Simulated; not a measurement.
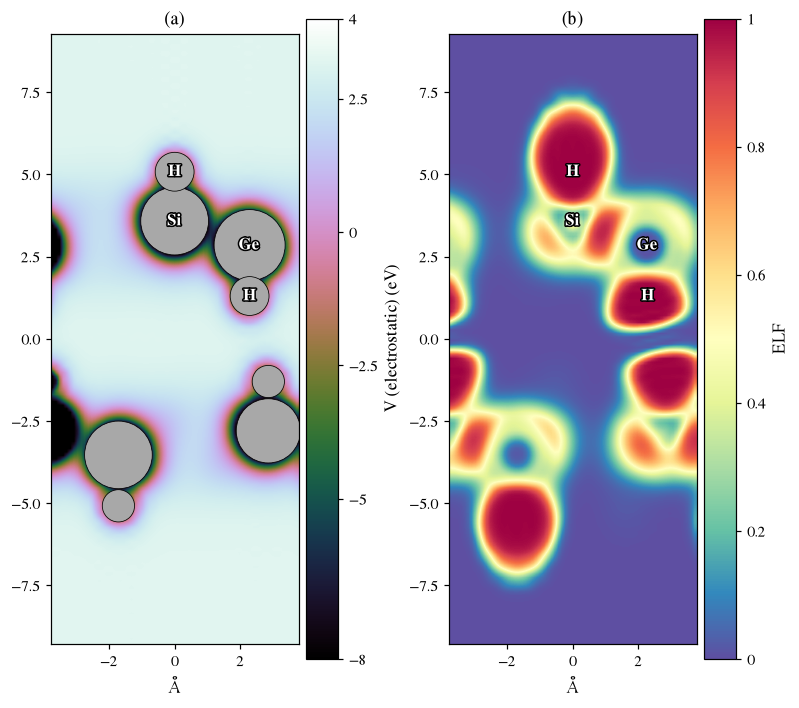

*SiGeH$_{2}$ (slab). (a) electrostatic potential (local pseudopotential plus Hartree) felt by an electron; (b) electron localisation function on the (110) plane of the calculation cell, a cut from vacuum to vacuum. Grey discs cover the atomic cores in the potential map.*

All numbers below come from DFT PBE+D3(BJ), scalar-relativistic, plane waves, PAW.

**What do the fields say about this system?**

The section cuts through Si, Ge and H sites. Atoms just off the plane (Si, 0.3 Å away, Ge, 0.3 Å away and H, 0.3 Å away) can leave unmarked features too. Si–H (1.50 Å): the ELF climbs to about 1 towards the hydrogen, as it does in any bond to H (an ordinary covalent bond to hydrogen). Ge–H (1.55 Å): the ELF climbs to about 1 towards the hydrogen. Si–Ge (2.39 Å): the ELF peaks at about 0.95 between the atoms (localised, covalent bonding). Outside the cores the potential energy rises away from the atoms and is highest in the vacuum; its zero is arbitrary.

**Does the calculation give a band gap?**

It is gapped, with a Kohn–Sham gap of 1.9 eV on the k-point mesh (the band edges may lie off the mesh, which would make the gap smaller).

The PBE+D3(BJ) single point behind this (8 atoms in its input) took 47 s on one thread of Arm Neoverse V1, with a peak memory of 0.62 GiB. Command: `dft run input.yaml --threads 1 --pin off --max-ram 3072MiB --backend cpu --events-out ev --progress --plain --runs-dir out`. The host was shared, so the time is rough. The program was a development build.
